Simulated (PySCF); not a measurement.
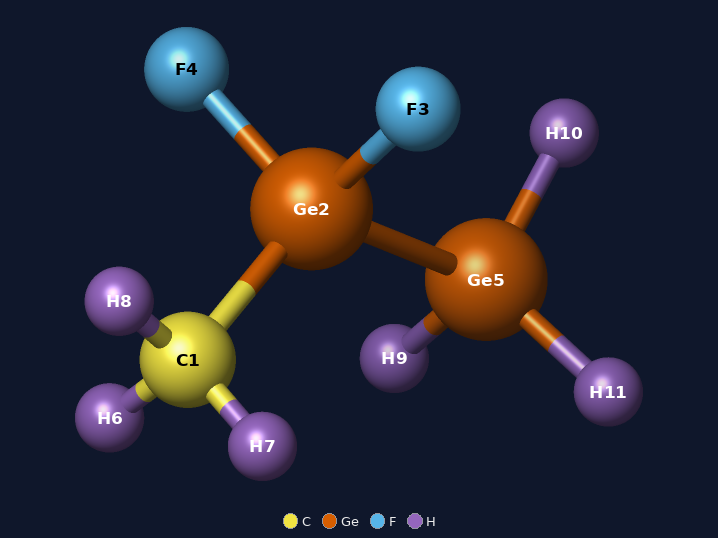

Numbered structure. The computed structure is the end point of a PBE0-D3(BJ)/def2-SVP optimisation. No frequency run is at hand to confirm it as a minimum.

List the bonds and their lengths.

| bond | length (Å) |
| --- | --- |
| C1–Ge2 | 1.930 |
| C1–H6 | 1.099 |
| C1–H7 | 1.099 |
| C1–H8 | 1.099 |
| Ge2–F3 | 1.743 |
| Ge2–F4 | 1.743 |
| Ge2–Ge5 | 2.417 |
| Ge5–H9 | 1.537 |
| Ge5–H10 | 1.534 |
| Ge5–H11 | 1.537 |

Time and hardware: the PBE0-D3(BJ)/def2-SVP geometry optimisation behind this needed 2.7 min on one thread of Arm Neoverse V2. Shared host.
